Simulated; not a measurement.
# 1 ML Co on Nb(001), 1 substrate layers: which magnetic order is lowest

Does 1 ML Co on Nb(001), 1 substrate layers prefer parallel or opposed moments?

Calculated with an electronic-structure code; PBE; plane-wave spin-polarised DFT, collinear, PAW, relaxation of atoms; PAW set soft_1.

## (1) The structure

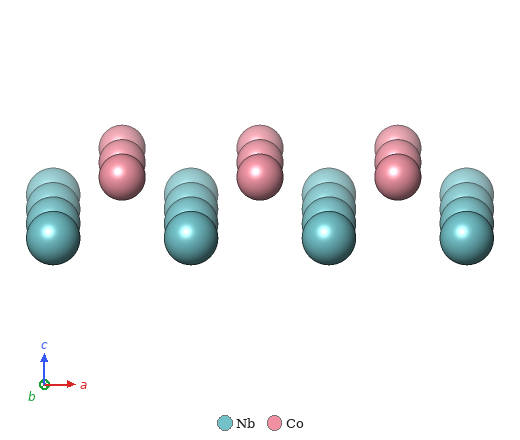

The cell as given, nearly edge on (niobium teal, cobalt pink). 3×3×1 cells are drawn. Some periodic images of atoms are drawn too.

The cell holds 2 atoms: 1 Nb and 1 Co. Its edges and angles: a = 3.328 Å, b = 3.328 Å, c = 15.305 Å, α = 90.0°, β = 90.0°, γ = 90.0°. pseudomorphic film on a typed substrate lattice, hard-sphere layer spacings, unrelaxed, 14 A of vacuum. Vacuum lies along c.

## (2) Coarse relaxation

The free atoms are relaxed at fixed cell.

The input, input.yaml:

```yaml
crystal:
  lattice:
    - [3.3279, 0.0, 0.0]
    - [0.0, 3.3279, 0.0]
    - [0.0, 0.0, 15.305429]
  atoms:
    - { symbol: Nb, position: [0.0, 0.0, 0.457354] }
    - { symbol: Co, position: [0.5, 0.5, 0.542646], spin: 2.0 }
magnetization:
  spin_polarized: true
kpoints:
  mp_grid: { grid: [8, 8, 1] }
hamiltonian:
  xc: pbe
  pseudopotentials: { kind: paw, paw: { folder: soft_1 } }
scf:
  occupations: { method: fermi_dirac, width: 0.15 }
  lower_state_search: "off"
relax:
  adjacent_minimum: "off"
  f_tol: 0.05
  max_steps: 40
```

Command:

```
dft run input.yaml --threads 4 --pin off --max-ram 8192MiB --backend cpu --events-out ev --progress --plain --runs-dir out
```

Numbers of over 12 decimals in the logs are rounded to 6 here.

The log of the run:

```text
band count auto-derived: 21 (N_el = 30.0; filled up to band 15; 20 by the electrons, moments and atoms)
Engine: dft, aarch64-unknown-linux-gnu
Pseudopotentials: kind: paw
Pseudopotential: Nb, paw, valence charge 13, recommended cutoff 420 eV (normal), soft_1/Nb.paw
Pseudopotential: Co, paw, valence charge 17, recommended cutoff 420 eV (normal), soft_1/Co.paw
Functional definition: PBE
  parameter kappa = 0.804
  parameter beta = 0.066725
  exchange = pbe_x(kappa = kappa, mu = beta*pi^2/3)
  correlation = pbe_c(beta = beta)
Crystal: 2 atoms, lattice volume = 169.506 Å³
Basis set: ecut = 420 eV, 3371 PW (Γ), exchange–correlation on 48×48×216 points (8 copies of the dense FFT grid, shifted against one another)
Bands: 21, of which v1, the nominal top of the filled ones, is band 15 counted from 1 (14 counted from 0)
Symmetry: 8 space group operations
Space group: P4mm (ITA 99), of the structure as read, at distance tolerance 5.5e-5 Å
Magnetic group: BNS 99.163 (UNI 823), of the structure as read, at distance tolerance 5.5e-5 Å
k-points: 15 of 64
Non-local potential: Nb, projectors of the file, l = 0: 3, l = 1: 2, l = 2: 2, l = 3: 1
Non-local potential: Co, projectors of the file, l = 0: 3, l = 1: 2, l = 2: 3, l = 3: 1
PAW form: soft (Blöchl's): semilocal exchange-correlation on the pseudo side does not see the compensation charge
PAW one-centre angular grid: Nb, 590 points (default); XC on 64 Gauss nodes
PAW one-centre angular grid: Co, 590 points (default); XC on 64 Gauss nodes
Initial density: superposition of atomic densities (neutral atoms: chi_scale 0, normalization atom)
Starting moments: Σ|m| = 2 μB on 1 of 2 sites
Initial wavefunctions: pseudopotential atomic-orbital guess
Functional: x = pbe(κ = 0.804, μ = 0.219515), c = pbe(β = 0.066725)
SCF iter   1: F=—  HF=-9680.871524 eV  |F-HF|=—  |Δ(HF+E_count)|=         —  Δρ=1.36e-1 (↑3.68e-2 ↓1.36e-1)  dr2=7.29e1  dr2_m=4.54e0  M=0.534 μB ∫|m|=0.556 μB  β_m=0.30  ethr=3.10e-3  ⟨swp⟩=6.9  Hψ=3101  notcnv=0
preconditioner: auto → LDOS  [metal: Δε(μ)=0.053 eV  Ē_g=5.761 eV  σ=0.150 eV  W_gap=0.09  n_scr=20 (ndim 8)  ℏωp=10.7 eV  f_vac=0.640  D(μ)=2.74/eV (n_scr^D=8)]
spin=Collinear: LDOS preconditioning applied to the charge; magnetization (m = ρ↑ − ρ↓) channel mixes plain (no charge-response kernel on spin).
SCF iter   2: F=—  HF=-9676.281658 eV  |F-HF|=—  |Δ(HF+E_count)|=    4.59e0  Δρ=5.22e-2 (↑2.15e-2 ↓5.22e-2)  dr2=2.10e1  dr2_m=9.03e-1  M=0.803 μB ∫|m|=0.849 μB  β_m=0.30  ethr=3.10e-3  ⟨swp⟩=3.1  Hψ=1585  notcnv=0
SCF iter   3: F=—  HF=-9674.733470 eV  |F-HF|=—  |Δ(HF+E_count)|=    1.55e0  Δρ=2.26e-2 (↑1.81e-2 ↓2.26e-2)  dr2=1.97e0  dr2_m=3.53e-2  M=1.243 μB ∫|m|=1.439 μB  β_m=1.00  ethr=3.10e-3  ⟨swp⟩=3.0  Hψ=1342  notcnv=0
SCF iter   4: F=—  HF=-9675.062407 eV  |F-HF|=—  |Δ(HF+E_count)|=   3.29e-1  Δρ=3.97e-2 (↑1.54e-2 ↓3.97e-2)  dr2=7.58e0  dr2_m=2.60e-1  M=0.963 μB ∫|m|=1.130 μB  β_m=0.30  ethr=3.10e-3  ⟨swp⟩=2.3  Hψ=1115  notcnv=0
SCF iter   5: F=—  HF=-9675.124634 eV  |F-HF|=—  |Δ(HF+E_count)|=   6.22e-2  Δρ=5.34e-2 (↑2.01e-2 ↓5.34e-2)  dr2=1.36e1  dr2_m=4.61e-1  M=1.521 μB ∫|m|=1.917 μB  β_m=1.00  ethr=3.10e-3  ⟨swp⟩=2.7  Hψ=1177  notcnv=0
SCF iter   6: F=—  HF=-9674.771665 eV  |F-HF|=—  |Δ(HF+E_count)|=   3.53e-1  Δρ=1.17e-2 (↑1.17e-2 ↓4.37e-3)  dr2=6.53e-1  dr2_m=2.67e-2  M=1.384 μB ∫|m|=1.814 μB  β_m=0.30  ethr=3.10e-3  ⟨swp⟩=2.1  Hψ=843  notcnv=0
SCF iter   7: F=—  HF=-9674.847888 eV  |F-HF|=—  |Δ(HF+E_count)|=   7.62e-2  Δρ=9.44e-3 (↑9.44e-3 ↓7.76e-3)  dr2=7.93e-1  dr2_m=2.59e-3  M=1.425 μB ∫|m|=1.873 μB  β_m=1.00  ethr=2.18e-3  ⟨swp⟩=2.0  Hψ=740  notcnv=0
SCF iter   8: F=—  HF=-9674.866942 eV  |F-HF|=—  |Δ(HF+E_count)|=   1.91e-2  Δρ=3.54e-3 (↑3.54e-3 ↓1.46e-3)  dr2=1.24e-2  dr2_m=9.14e-3  M=1.381 μB ∫|m|=1.806 μB  β_m=0.30  ethr=2.18e-3  ⟨swp⟩=1.4  Hψ=642  notcnv=0
[...]
SCF iter  14: F=—  HF=-9674.903285 eV  |F-HF|=—  |Δ(HF+E_count)|=   9.46e-4  Δρ=2.19e-4 (↑1.95e-4 ↓2.19e-4)  dr2=1.08e-5  dr2_m=6.41e-5  M=1.579 μB ∫|m|=1.911 μB  β_m=0.82  ethr=1.48e-6  ⟨swp⟩=2.5  Hψ=1133  notcnv=0
SCF iter  15: F=—  HF=-9674.903478 eV  |F-HF|=—  |Δ(HF+E_count)|=   1.92e-4  Δρ=2.82e-4 (↑1.46e-4 ↓2.82e-4)  dr2=1.25e-4  dr2_m=5.41e-5  M=1.587 μB ∫|m|=1.908 μB  β_m=0.82  ethr=3.61e-8  ⟨swp⟩=4.1  Hψ=1916  notcnv=0
SCF iter  16: F=—  HF=-9674.903666 eV  |F-HF|=—  |Δ(HF+E_count)|=   1.89e-4  Δρ=2.44e-4 (↑1.39e-4 ↓2.44e-4)  dr2=7.10e-5  dr2_m=4.54e-5  M=1.609 μB ∫|m|=1.912 μB  β_m=0.36  ethr=3.61e-8  ⟨swp⟩=2.7  Hψ=1163  notcnv=0
SCF iter  17: F=—  HF=-9674.904087 eV  |F-HF|=—  |Δ(HF+E_count)|=   4.21e-4  Δρ=1.46e-4 (↑1.46e-4 ↓1.22e-4)  dr2=5.30e-6  dr2_m=2.58e-5  M=1.668 μB ∫|m|=1.927 μB  β_m=0.88  ethr=3.61e-8  ⟨swp⟩=5.0  Hψ=2245  notcnv=0
SCF iter  18: F=—  HF=-9674.904221 eV  |F-HF|=—  |Δ(HF+E_count)|=   1.33e-4  Δρ=1.29e-4 (↑1.29e-4 ↓1.26e-4)  dr2=1.14e-6  dr2_m=2.49e-5  M=1.683 μB ∫|m|=1.931 μB  β_m=0.50  ethr=1.77e-8  ⟨swp⟩=4.1  Hψ=1901  notcnv=0
SCF iter  19: F=—  HF=-9674.904526 eV  |F-HF|=—  |Δ(HF+E_count)|=   3.06e-4  Δρ=1.11e-4 (↑1.11e-4 ↓8.21e-5)  dr2=3.60e-6  dr2_m=1.38e-5  M=1.735 μB ∫|m|=1.950 μB  β_m=0.27  ethr=3.80e-9  ⟨swp⟩=5.0  Hψ=2221  notcnv=0
SCF iter  20: F=—  HF=-9674.904673 eV  |F-HF|=—  |Δ(HF+E_count)|=   1.47e-4  Δρ=6.81e-5 (↑6.67e-5 ↓6.81e-5)  dr2=1.34e-6  dr2_m=6.37e-6  M=1.769 μB ∫|m|=1.962 μB  β_m=0.80  ethr=3.80e-9  ⟨swp⟩=5.0  Hψ=2090  notcnv=0
SCF iter  21: F=—  HF=-9674.904636 eV  |F-HF|=—  |Δ(HF+E_count)|=   3.69e-5  Δρ=1.06e-4 (↑7.45e-5 ↓1.06e-4)  dr2=1.17e-5  dr2_m=1.12e-5  M=1.864 μB ∫|m|=2.018 μB  β_m=0.90  ethr=3.80e-9  ⟨swp⟩=1.2  Hψ=2878  notcnv=0  recentre
SCF iter  22: F=—  HF=-9674.904757 eV  |F-HF|=—  |Δ(HF+E_count)|=   1.21e-4  Δρ=5.84e-5 (↑4.33e-5 ↓5.84e-5)  dr2=1.19e-5  dr2_m=5.31e-7  M=1.809 μB ∫|m|=1.983 μB  β_m=0.81  ethr=3.80e-9  ⟨swp⟩=5.0  Hψ=2235  notcnv=0
SCF iter  23: F=-9674.904752 eV  HF=-9674.904752 eV  |F-HF|=2.80e-7  |Δ(HF+E_count)|=   5.54e-6  Δρ=3.02e-5 (↑2.25e-5 ↓3.02e-5)  dr2=1.95e-6  dr2_m=8.17e-7  M=1.801 μB ∫|m|=1.977 μB  ethr=3.80e-9  ⟨swp⟩=1.1  Hψ=2206  notcnv=0
SCF 1 converged in 23 iterations: F = -9674.904752 eV  dr2 = 1.95e-6
[...]
relax step   1: F+E_penalty+E_count = -9674.90475212 eV  Δ(F+E_penalty+E_count) = +0.000e0 eV  max|allowed force component| = 1.645e0 eV/Å  Δτ_max = 0.0000 Å  (23 SCF iters, dr2 threshold 6.25e-5 eV, accepted)
[...]
relax step   2: F+E_penalty+E_count = -9675.29789034 eV  Δ(F+E_penalty+E_count) = -3.931e-1 eV  max|allowed force component| = 2.560e-1 eV/Å  Δτ_max = 0.1950 Å  (13 SCF iters, dr2 threshold 1.00e-4 eV, accepted)
[...]
relax step   4: F+E_penalty+E_count = -9675.30642335 eV  Δ(F+E_penalty+E_count) = -3.534e-7 eV  max|allowed force component| = 4.297e-2 eV/Å  Δτ_max = 0.0000 Å  (7 SCF iters, accepted)
SCF converged after 7 iterations
Magnetization: 0.7201 μB (15.3600 up, 14.6400 down)
Absolute magnetization: 0.7442 μB (∫|ρ↑−ρ↓|, with the PAW one-centre terms)
Spin contamination: 0.0230 ħ² per cell (⟨S²⟩ above its minimum at these occupations)
Per-site moments (μB) at R_I (Å): [(0.120061, 1.033038), (0.429911, 1.033038)]
Free energy (F): -9675.306423 eV
Harris-Foulkes:  -9675.306423 eV  (|F-HF|=2.18e-8)
Internal energy: -9675.029647 eV  (E = F + TS)
E sigma→0 (E₀):  -9675.168035 eV
Entropy (-TS):   -0.276777 eV (-138.388 meV/atom)
Fermi energy:    -0.275177 eV
--- Per-component energies (eV) ---
  E_band       = -871.318029
  E_kinetic    = 658.434350
  E_local      = -17971.359577  (includes V_loc(G=0)·N_el)
  E_nonlocal   = 532.686003
  E_hartree    = 8448.649131
  E_xc         = -252.700859
  E_vxc        = -312.150904  (∫ρ·V_xc dr)
  E_paw        = -4655.777215  (= ΣΔE_a)
  E_vpaw       = -676.213596  (= ΣTr[D̂ρ^β])
  E_aug_tail   = 0.000032  (compensation charges beyond the density's cutoff)
  E_ewald      = 3565.038488
  E_smearing   = -0.276777  (= −TS)
  E_closure    = 0.000000  (closes the sum)
  Σ components = -9675.306423   (vs F -9675.306423, Δ=0.00e0)
--- Forces (eV/Å), atoms counted from 1 ---
  atom   1  Nb     0.00000000     0.00000000     0.04304301
  atom   2  Co    -0.00000000     0.00000000    -0.04290298
  max |Σ_I F_I| component: 1.40e-4 eV/Å
--- Relaxed structure (4 steps of the walk, 4 accepted, 0 SCFs on fresh bases) ---
  F+E_penalty+E_count = -9675.30642335 eV   max|allowed force component| = 4.297e-2 eV/Å
  atoms:
    - { symbol: Nb, position: [1.3093701934066889e-17, 0, 0.472007] }
    - { symbol: Co, position: [0.500000, 0.500000, 0.527993] }
```

The job ended after 18 s (4 threads of Arm Neoverse V1, shared host; peak memory 0.46 GiB; 67 s of CPU time).

Relaxation path:

| step | energy less that of the first step (eV) | largest force component (eV/Å) |
| --- | --- | --- |
| 1 | 0.0000 | 1.6454 |
| 2 | -0.3931 | 0.2560 |
| 3 | -0.4017 | 0.0427 |
| 4 | -0.4017 | 0.0430 |

Forces are held to the 8 operations that the run works with; a distortion that breaks them can't arise in this run.

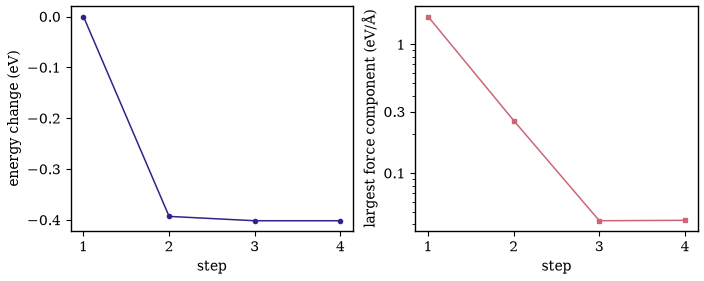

Energy and largest force along the relaxation.

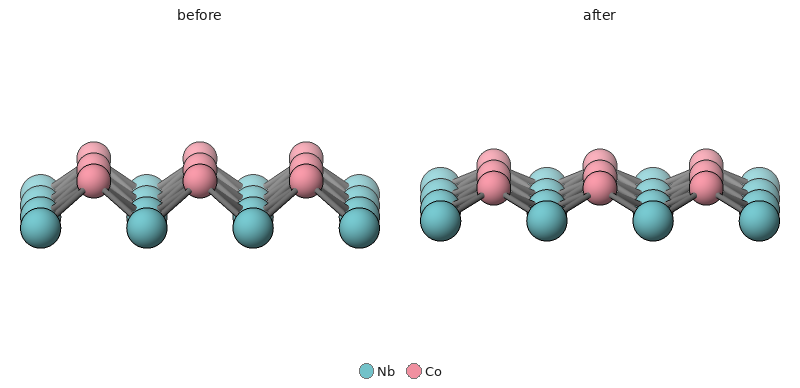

Before and after, at one scale.

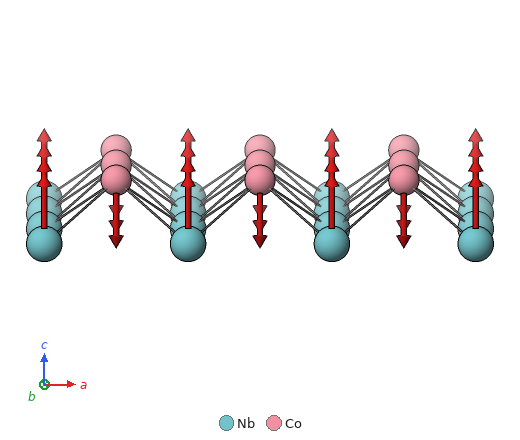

Displacements in the relaxation, exaggerated; the longest in the cell stands for 0.22 Å. 3×3×1 cells are drawn. Some periodic images of atoms are drawn too.

The atoms that moved most (Å):

| atom | dx | dy | dz | length |
| --- | --- | --- | --- | --- |
| Nb1 | 0.000 | 0.000 | 0.224 | 0.224 |
| Co2 | 0.000 | 0.000 | -0.224 | 0.224 |

Final coordinates:

```xyz
2
Lattice="3.3279 0.0000 0.0000 0.0000 3.3279 0.0000 0.0000 0.0000 15.3054" Properties=species:S:1:pos:R:3
Nb    0.0000    0.0000    7.2243
Co    1.6639    1.6639    8.0812
```

The relaxation ends 201 meV an atom lower, with a largest force component of 0.043 eV/Å.

## (3) Relaxing the structure

The relaxation goes on from the geometry reached so far.

input.yaml, the sections that differ from step 2:

```yaml
crystal:
  lattice:
    - [3.3279, 0.0, 0.0]
    - [0.0, 3.3279, 0.0]
    - [0.0, 0.0, 15.305429]
  atoms:
    - { symbol: Nb, position: [0.0, 0.0, 0.47200742] }
    - { symbol: Co, position: [0.5, 0.5, 0.52799258], spin: 2.0 }
kpoints:
  mp_grid: { grid: [10, 10, 1] }
relax:
  adjacent_minimum: "off"
  f_tol: 0.01
  max_steps: 60
# magnetization, hamiltonian, scf: as in step 2
```

The log of the run:

```text
[...]
Crystal: 2 atoms, lattice volume = 169.506 Å³
Basis set: ecut = 420 eV, 3371 PW (Γ), exchange–correlation on 48×48×216 points (8 copies of the dense FFT grid, shifted against one another)
Bands: 21, of which v1, the nominal top of the filled ones, is band 15 counted from 1 (14 counted from 0)
Symmetry: 8 space group operations
[...]
k-points: 21 of 100
[...]
Starting moments: Σ|m| = 2 μB on 1 of 2 sites
[...]
SCF iter   1: F=—  HF=-9680.751454 eV  |F-HF|=—  |Δ(HF+E_count)|=         —  Δρ=1.29e-1 (↑3.24e-2 ↓1.29e-1)  dr2=5.46e1  dr2_m=4.44e0  M=0.522 μB ∫|m|=0.545 μB  β_m=0.30  ethr=3.10e-3  ⟨swp⟩=7.1  Hψ=4497  notcnv=0
[...]
SCF iter  22: F=-9675.305336 eV  HF=-9675.305335 eV  |F-HF|=7.27e-8  |Δ(HF+E_count)|=   1.96e-7  Δρ=4.10e-6 (↑2.83e-6 ↓4.10e-6)  dr2=3.01e-8  dr2_m=1.63e-8  M=0.748 μB ∫|m|=0.773 μB  ethr=8.33e-9  ⟨swp⟩=3.0  Hψ=3110  notcnv=0
SCF 1 converged in 22 iterations: F = -9675.305336 eV  dr2 = 3.01e-8
[...]
relax step   1: F+E_penalty+E_count = -9675.30533550 eV  Δ(F+E_penalty+E_count) = +0.000e0 eV  max|allowed force component| = 3.892e-2 eV/Å  Δτ_max = 0.0000 Å  (22 SCF iters, dr2 threshold 2.50e-6 eV, accepted)
[...]
relax step   2: F+E_penalty+E_count = -9675.30555047 eV  Δ(F+E_penalty+E_count) = -2.150e-4 eV  max|allowed force component| = 1.340e-2 eV/Å  Δτ_max = 0.0041 Å  (10 SCF iters, accepted)
[...]
relax step   3: F+E_penalty+E_count = -9675.30558024 eV  Δ(F+E_penalty+E_count) = -2.976e-5 eV  max|allowed force component| = 4.030e-4 eV/Å  Δτ_max = 0.0022 Å  (9 SCF iters, accepted)
SCF converged after 9 iterations
Magnetization: 0.7033 μB (15.3517 up, 14.6483 down)
Absolute magnetization: 0.7277 μB (∫|ρ↑−ρ↓|, with the PAW one-centre terms)
[...]
Per-site moments (μB) at R_I (Å): [(0.110507, 1.031278), (0.431115, 1.031278)]
Free energy (F): -9675.305580 eV
[...]
Internal energy: -9675.028631 eV  (E = F + TS)
E sigma→0 (E₀):  -9675.167106 eV
Entropy (-TS):   -0.276949 eV (-138.475 meV/atom)
Fermi energy:    -0.272376 eV
[...]
--- Forces (eV/Å), atoms counted from 1 ---
  atom   1  Nb     0.00000000     0.00000000     0.00048223
  atom   2  Co    -0.00000000    -0.00000000    -0.00032369
  max |Σ_I F_I| component: 1.59e-4 eV/Å
--- Relaxed structure (3 steps of the walk, 3 accepted, 0 SCFs on fresh bases) ---
  F+E_penalty+E_count = -9675.30558024 eV   max|allowed force component| = 4.030e-4 eV/Å
  atoms:
    - { symbol: Nb, position: [3.6651323162877557e-19, 0, 0.472418] }
    - { symbol: Co, position: [0.500000, 0.500000, 0.527582] }
```

The job ended after 16 s (4 threads; peak memory 0.49 GiB; 63 s of CPU time).

Step by step:

| step | energy less that of the first step (eV) | largest force component (eV/Å) |
| --- | --- | --- |
| 1 | 0.0000 | 0.0389 |
| 2 | -0.0002 | 0.0134 |
| 3 | -0.0002 | 0.0004 |

Forces are held to the 8 operations that the run works with; a distortion that breaks them can't arise in this run.

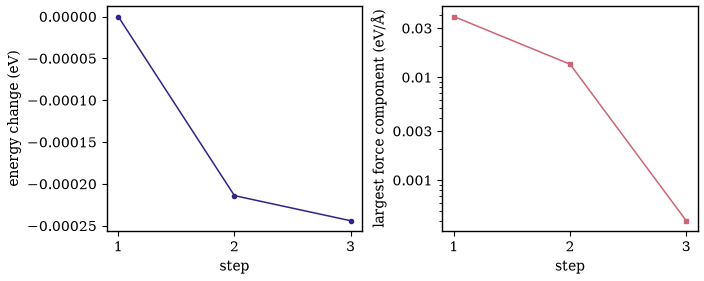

Energy and largest force along the relaxation.

The relaxed structure:

```
Nb Co
1.0
     3.32790    0.00000    0.00000
     0.00000    3.32790    0.00000
     0.00000    0.00000   15.30543
Nb Co
1 1
Direct
  0.00000 0.00000 0.47242
  0.50000 0.50000 0.52758
```

## (4) Run 1 (ferro +)

The first start has every moment pointing the same way.

input.yaml, the sections that differ from step 3:

```yaml
crystal:
  lattice:
    - [3.3279, 0.0, 0.0]
    - [0.0, 3.3279, 0.0]
    - [0.0, 0.0, 15.305429]
  atoms:
    - { symbol: Nb, position: [0.0, 0.0, 0.47241759] }
    - { symbol: Co, position: [0.5, 0.5, 0.52758241], spin: 2.0 }
checkpoint:
  write: ground.run
  compress: false
  write_wavefunctions: false
  write_every: 100000
# magnetization, kpoints, hamiltonian, scf: as in step 3
# relax: removed
```

The log of the run:

```text
[...]
Crystal: 2 atoms, lattice volume = 169.506 Å³
Basis set: ecut = 420 eV, 3371 PW (Γ)
Bands: 21, of which v1, the nominal top of the filled ones, is band 15 counted from 1 (14 counted from 0)
Symmetry: 8 space group operations
[...]
k-points: 21 of 100
[...]
Starting moments: Σ|m| = 2 μB on 1 of 2 sites
[...]
SCF iter   1: F=—  HF=-9680.735985 eV  |F-HF|=—  |Δ(HF+E_count)|=         —  Δρ=1.29e-1 (↑3.23e-2 ↓1.29e-1)  dr2=5.42e1  dr2_m=4.44e0  M=0.523 μB ∫|m|=0.547 μB  β_m=0.30  ethr=3.10e-3  ⟨swp⟩=7.1  Hψ=4523  notcnv=0
[...]
SCF iter  24: F=-9675.305564 eV  HF=-9675.305564 eV  |F-HF|=7.32e-9  |Δ(HF+E_count)|=   2.56e-8  Δρ=1.15e-6 (↑1.02e-6 ↓1.15e-6)  dr2=8.16e-9  dr2_m=8.92e-11  M=0.703 μB ∫|m|=0.727 μB  ethr=2.78e-10  ⟨swp⟩=1.0  Hψ=2473  notcnv=0
SCF 1 converged in 24 iterations: F = -9675.305564 eV  dr2 = 8.16e-9
[...]
SCF converged after 24 iterations
Magnetization: 0.7029 μB (15.3515 up, 14.6485 down)
Absolute magnetization: 0.7273 μB (∫|ρ↑−ρ↓|, with the PAW one-centre terms)
[...]
Per-site moments (μB) at R_I (Å): [(0.110326, 1.031278), (0.431079, 1.031278)]
Free energy (F): -9675.305564 eV
[...]
Internal energy: -9675.028586 eV  (E = F + TS)
E sigma→0 (E₀):  -9675.167075 eV
Entropy (-TS):   -0.276978 eV (-138.489 meV/atom)
Fermi energy:    -0.272425 eV
[...]
```

The job ended after 8.6 s (4 threads; peak memory 0.45 GiB; 33 s of CPU time).

Site moment by atom:

| atom | site moment (μB) |
| --- | --- |
| Nb1 | 0.110 |
| Co2 | 0.431 |

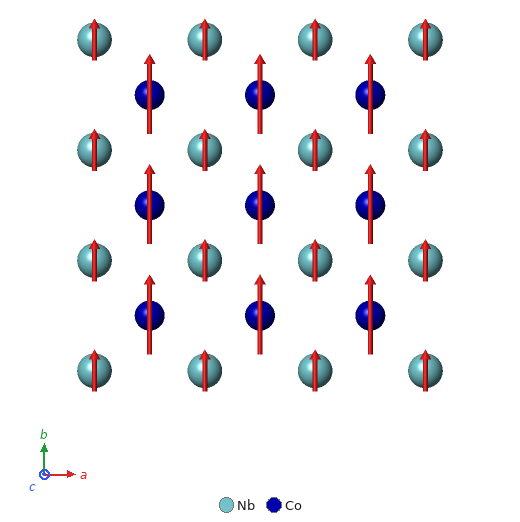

Site moment as arrows, the longest 0.431 μB. Up and down stand for the sign. Arrows give size and sign along the axis of quantisation, drawn up and down the page. Each arrow also spans its atom, so small moments look longer than they are. 3×3×1 cells are drawn. Some periodic images of atoms are drawn too.

The run ends ferromagnetic, with moments up to 0.431 μB.

(Continued in part 2 of 2.)

[Logs and program files are shortened in this print: banners, set-up blocks, solver, clock and traceback lines can be left out without a mark of their own.]

[Logs are printed without paths, hosts, clocks, repeated set-up lines and the standing remarks that a program may print on its own settings, such as how far it seeks lower states.]

[Hosts, paths, dates, database ids (printed as entryN), source tags and the programs' standing remarks are cut or masked in the printed files.]

[Where a cell is said to come from a database of computed structures, the database is the Materials Project.]
